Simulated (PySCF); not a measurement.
# Geometry relaxation of C₃H₇GeN

The run: geometry relaxation of C₃H₇GeN. Method and program: PBE0-D3(BJ)/def2-SVP geometry optimisation, gas phase (PySCF 2.14.0).

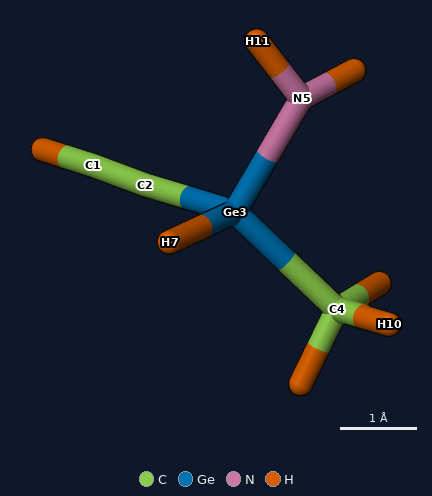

*The starting structure (stick view, seen at a tilt; atoms are numbered from 1 in the order of the input). Sticks mark near contacts.*

Bond lengths as drawn: C–C 1.17 Å, C–Ge 1.91 to 1.93 Å, C–H 1.07 to 1.13 Å, Ge–H 1.52 Å, Ge–N 1.83 Å and H–N 0.99 to 1.01 Å.

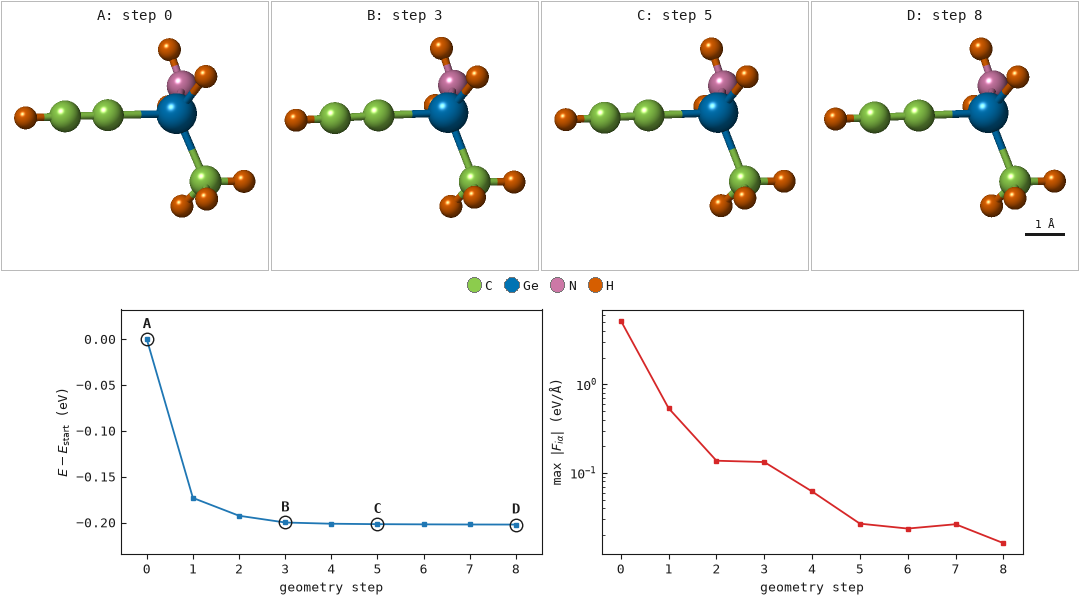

*Frames of the relaxation (ball-and-stick view, seen at a tilt) above the curves, on which the letters mark them (steps are counted from 0).*

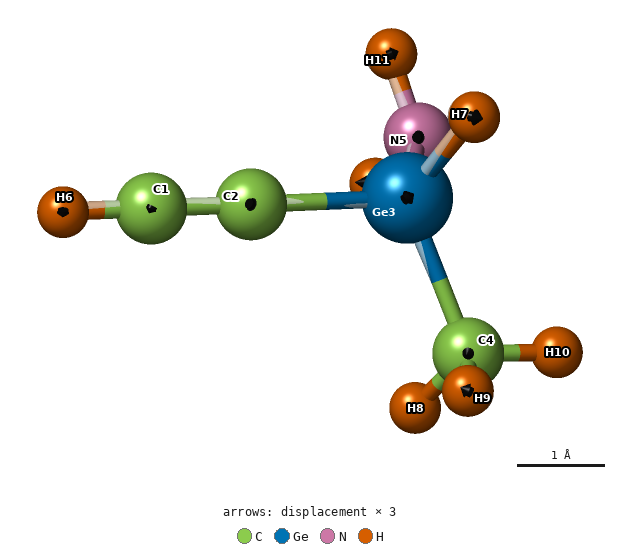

*Start (faint) and end (solid) with the displacements as black arrows, magnified 3 times (ball-and-stick view, seen at a tilt). The two geometries are laid on each other by the best rigid fit.*

The atom that moves furthest after the best rigid fit is H12 (0.12 Å). By element the largest moves are H 0.12 Å, Ge 0.05 Å, N 0.04 Å, C 0.04 Å. Distances before and after: C1–C2 1.170 → 1.218 Å, C4–H9 1.128 → 1.099 Å, N5–H12 0.992 → 1.018 Å, C4–H10 1.074 → 1.099 Å. Among the angles that change: C2–Ge3–C4 111.5° → 108.4°, N5–Ge3–H7 103.8° → 106.9°, Ge3–C4–H10 112.6° → 109.8°. The energy falls by 0.202 eV in 8 geometry steps. The largest force component goes from 5.2 to 0.016 eV/Å. (Atoms are counted from 1 in the order of the input.)

The input that produced these results follows, with the program's output.

## Input
```
{"job": {"xc": "PBE0", "basis": "def2-SVP", "d3": "d3bj", "grid": 1, "shake": 0.01, "kind": "geom"}, "charge": 0, "multiplicity": 1}
C     -1.246910     2.506030    -0.159920
C     -0.665860     1.531140     0.126500
Ge     0.313590    -0.063280     0.508210
C     -0.709630    -1.643800     0.075900
N      1.884900    -0.175450    -0.430890
H     -1.811150     3.409640    -0.401950
H      0.763080     0.026350     1.960910
H     -1.021800    -1.623730    -0.972420
H     -1.647410    -1.683500     0.701400
H     -0.168120    -2.550930     0.268570
H      2.542090     0.578580    -0.279670
H      1.806910    -0.339340    -1.405660
```

The first line tells a small driver script what to run in PySCF; the rest is the geometry in Å.

Run as:
```bash
OMP_NUM_THREADS=1 python <driver script> task.json out
```

## The program's output
```
step   0  E = -2249.37341930  max force = 0.102030
step   1  E = -2249.37978151  max force = 0.010444
step   2  E = -2249.38049580  max force = 0.002668
step   3  E = -2249.38076622  max force = 0.002580
step   4  E = -2249.38081559  max force = 0.001201
step   5  E = -2249.38083304  max force = 0.000519
step   6  E = -2249.38084086  max force = 0.000458
step   7  E = -2249.38084639  max force = 0.000512
step   8  E = -2249.38084897  max force = 0.000314
optimisation converged
```

## Trajectory as extended XYZ (Å, eV, eV/Å), 9 frames, from step=0 to step=8
```
12
Properties=species:S:1:pos:R:3:forces:R:3 step=0 energy=-61208.56842
C    -1.2469    2.5060   -0.1599   -3.2199   5.2466  -1.4367
C    -0.6659    1.5311    0.1265    2.6396  -4.6601   1.2010
Ge    0.3136   -0.0633    0.5082    0.5277  -0.1012  -0.1040
C    -0.7096   -1.6438    0.0759   -1.5346   0.6074   0.5691
N     1.8849   -0.1754   -0.4309    0.0210   0.0263   1.0493
H    -1.8112    3.4096   -0.4019    0.3872  -0.5407   0.1215
H     0.7631    0.0263    1.9609   -0.0655  -0.0257   0.3065
H    -1.0218   -1.6237   -0.9724   -0.0222   0.0109  -0.2088
H    -1.6474   -1.6835    0.7014    0.6779   0.1087  -0.4950
H    -0.1681   -2.5509    0.2686    0.6462  -0.6663   0.1328
H     2.5421    0.5786   -0.2797    0.0981   0.1654   0.0544
H     1.8069   -0.3393   -1.4057   -0.1557  -0.1713  -1.1901
12
Properties=species:S:1:pos:R:3:forces:R:3 step=1 energy=-61208.74154
C    -1.0559    2.5520   -0.3821    0.4565  -0.5190  -0.0427
C    -0.4615    1.5292   -0.0734   -0.3031   0.5371  -0.0307
Ge    0.4092   -0.0925    0.4620   -0.0561  -0.0649   0.0896
C    -0.9328   -1.4902    0.3216    0.3215  -0.1937  -0.0245
N     1.9174   -0.4552   -0.5182   -0.1025  -0.1139  -0.1268
H    -1.5216    3.4546   -0.7249   -0.1503   0.1311   0.0481
H     0.8562    0.0764    1.9282    0.0477   0.0384  -0.0912
H    -1.3398   -1.5595   -0.6976   -0.0023   0.0253   0.0219
H    -1.7426   -1.2206    1.0143   -0.0531  -0.1225  -0.0181
H    -0.4951   -2.4666    0.6038   -0.1732   0.2053  -0.0164
H     2.6359    0.2555   -0.4143    0.0613   0.0209  -0.0099
H     1.7725   -0.6140   -1.5164   -0.0463   0.0560   0.2007
12
Properties=species:S:1:pos:R:3:forces:R:3 step=2 energy=-61208.76098
C    -1.0383    2.5715   -0.3944    0.1187  -0.0157  -0.1372
C    -0.4583    1.5491   -0.0731   -0.0801   0.0464   0.0933
Ge    0.3990   -0.0832    0.4772   -0.1006   0.0230   0.0310
C    -0.9181   -1.5027    0.3204    0.1053   0.0240   0.0055
N     1.8942   -0.4620   -0.5087    0.0370  -0.0514  -0.0294
H    -1.5158    3.4785   -0.7239   -0.0268  -0.0346   0.0720
H     0.8704    0.1023    1.9289    0.0079   0.0301  -0.0046
H    -1.3110   -1.5692   -0.7038    0.0030   0.0203  -0.0131
H    -1.7493   -1.2692    1.0006   -0.0449  -0.0585  -0.0157
H    -0.4781   -2.4708    0.6001   -0.0088   0.0176   0.0129
H     2.6229    0.2422   -0.4209    0.0115  -0.0173  -0.0157
H     1.7245   -0.6176   -1.4993   -0.0223   0.0162   0.0008
12
Properties=species:S:1:pos:R:3:forces:R:3 step=3 energy=-61208.76834
C    -1.0233    2.5863   -0.4058   -0.0168   0.1121  -0.0938
C    -0.4587    1.5632   -0.0666    0.0107  -0.1326   0.1083
Ge    0.3881   -0.0708    0.4953    0.0134   0.0482  -0.0264
C    -0.9036   -1.5067    0.3206   -0.0718   0.0541   0.0303
N     1.8718   -0.4730   -0.5039    0.0263  -0.0142   0.0405
H    -1.5104    3.4928   -0.7199   -0.0023  -0.0116   0.0191
H     0.8724    0.1329    1.9394   -0.0058   0.0060   0.0107
H    -1.2743   -1.5683   -0.7125    0.0151   0.0000  -0.0159
H    -1.7607   -1.3131    0.9820   -0.0060  -0.0031  -0.0168
H    -0.4513   -2.4669    0.5986    0.0547  -0.0492   0.0050
H     2.6144    0.2189   -0.4349   -0.0062  -0.0094  -0.0060
H     1.6775   -0.6262   -1.4894   -0.0114  -0.0003  -0.0551
12
Properties=species:S:1:pos:R:3:forces:R:3 step=4 energy=-61208.76968
C    -1.0172    2.5916   -0.4106   -0.0103   0.0576  -0.0425
C    -0.4613    1.5669   -0.0603   -0.0118  -0.0617   0.0599
Ge    0.3843   -0.0657    0.5029    0.0277   0.0231  -0.0251
C    -0.8995   -1.5078    0.3221   -0.0569   0.0131   0.0245
N     1.8623   -0.4775   -0.5029    0.0067  -0.0079   0.0170
H    -1.5045    3.4988   -0.7224    0.0064  -0.0088   0.0024
H     0.8709    0.1433    1.9456   -0.0030  -0.0040   0.0060
H    -1.2577   -1.5684   -0.7157    0.0137  -0.0064  -0.0077
H    -1.7666   -1.3293    0.9742    0.0034   0.0087  -0.0072
H    -0.4363   -2.4646    0.5988    0.0273  -0.0153  -0.0043
H     2.6097    0.2097   -0.4411   -0.0021   0.0005  -0.0015
H     1.6579   -0.6281   -1.4876   -0.0010   0.0012  -0.0215
12
Properties=species:S:1:pos:R:3:forces:R:3 step=5 energy=-61208.77015
C    -1.0136    2.5940   -0.4137    0.0132  -0.0033  -0.0081
C    -0.4653    1.5677   -0.0544   -0.0267   0.0024   0.0208
Ge    0.3822   -0.0638    0.5065    0.0153   0.0027  -0.0132
C    -0.8988   -1.5090    0.3242   -0.0129  -0.0067   0.0062
N     1.8574   -0.4783   -0.5033   -0.0046  -0.0011  -0.0026
H    -1.4964    3.5020   -0.7289    0.0020   0.0009  -0.0048
H     0.8695    0.1447    1.9493    0.0016  -0.0061   0.0005
H    -1.2494   -1.5707   -0.7164    0.0055  -0.0062  -0.0006
H    -1.7701   -1.3364    0.9717    0.0036   0.0074  -0.0005
H    -0.4279   -2.4633    0.5999   -0.0001   0.0046  -0.0019
H     2.6061    0.2076   -0.4439    0.0001   0.0033   0.0018
H     1.6484   -0.6254   -1.4882    0.0031   0.0021   0.0024
12
Properties=species:S:1:pos:R:3:forces:R:3 step=6 energy=-61208.77037
C    -1.0105    2.5947   -0.4163    0.0194  -0.0214   0.0021
C    -0.4690    1.5671   -0.0495   -0.0235   0.0233   0.0031
Ge    0.3806   -0.0640    0.5082    0.0010  -0.0071  -0.0021
C    -0.8992   -1.5108    0.3261    0.0155  -0.0096  -0.0072
N     1.8547   -0.4765   -0.5043   -0.0060   0.0038  -0.0108
H    -1.4876    3.5036   -0.7373   -0.0010   0.0026  -0.0041
H     0.8690    0.1417    1.9512    0.0035  -0.0043  -0.0022
H    -1.2463   -1.5747   -0.7156   -0.0010  -0.0035   0.0030
H    -1.7717   -1.3389    0.9719    0.0003   0.0034   0.0020
H    -0.4248   -2.4635    0.6024   -0.0122   0.0088   0.0033
H     2.6028    0.2101   -0.4442    0.0009   0.0023   0.0030
H     1.6442   -0.6198   -1.4896    0.0033   0.0016   0.0097
12
Properties=species:S:1:pos:R:3:forces:R:3 step=7 energy=-61208.77052
C    -1.0064    2.5947   -0.4198    0.0143  -0.0180   0.0028
C    -0.4729    1.5660   -0.0448   -0.0107   0.0203  -0.0047
Ge    0.3788   -0.0654    0.5095   -0.0081  -0.0103   0.0053
C    -0.9000   -1.5134    0.3282    0.0263  -0.0053  -0.0126
N     1.8525   -0.4727   -0.5056   -0.0037   0.0066  -0.0110
H    -1.4768    3.5046   -0.7481   -0.0029   0.0021  -0.0011
H     0.8690    0.1365    1.9524    0.0032  -0.0012  -0.0025
H    -1.2452   -1.5806   -0.7139   -0.0044  -0.0005   0.0034
H    -1.7730   -1.3399    0.9727   -0.0030   0.0001   0.0017
H    -0.4248   -2.4649    0.6070   -0.0135   0.0058   0.0072
H     2.5990    0.2155   -0.4431    0.0008  -0.0001   0.0030
H     1.6416   -0.6114   -1.4916    0.0017   0.0005   0.0083
12
Properties=species:S:1:pos:R:3:forces:R:3 step=8 energy=-61208.77059
C    -1.0031    2.5943   -0.4229    0.0046  -0.0056  -0.0003
C    -0.4748    1.5650   -0.0426    0.0001   0.0066  -0.0040
Ge    0.3775   -0.0668    0.5102   -0.0067  -0.0065   0.0056
C    -0.9004   -1.5154    0.3295    0.0161  -0.0006  -0.0077
N     1.8514   -0.4692   -0.5065   -0.0012   0.0051  -0.0057
H    -1.4695    3.5045   -0.7559   -0.0025   0.0006   0.0010
H     0.8693    0.1327    1.9528    0.0016   0.0006  -0.0012
H    -1.2451   -1.5856   -0.7126   -0.0026   0.0004   0.0015
H    -1.7739   -1.3392    0.9728   -0.0033  -0.0004  -0.0004
H    -0.4272   -2.4664    0.6123   -0.0069   0.0012   0.0062
H     2.5968    0.2200   -0.4414    0.0004  -0.0014   0.0021
H     1.6409   -0.6048   -1.4929    0.0002   0.0000   0.0030
```

## Key numbers

- outcome: converged
- total energy: −2249.380849 hartree
- dipole moment: 0.95 D
- point group: C1
- hardware: 1 CPU thread, shared host
- wall time: 59 s
- peak memory: 0.51 GiB

Hardware: one thread of Arm Neoverse V1. The machine was shared with other jobs.
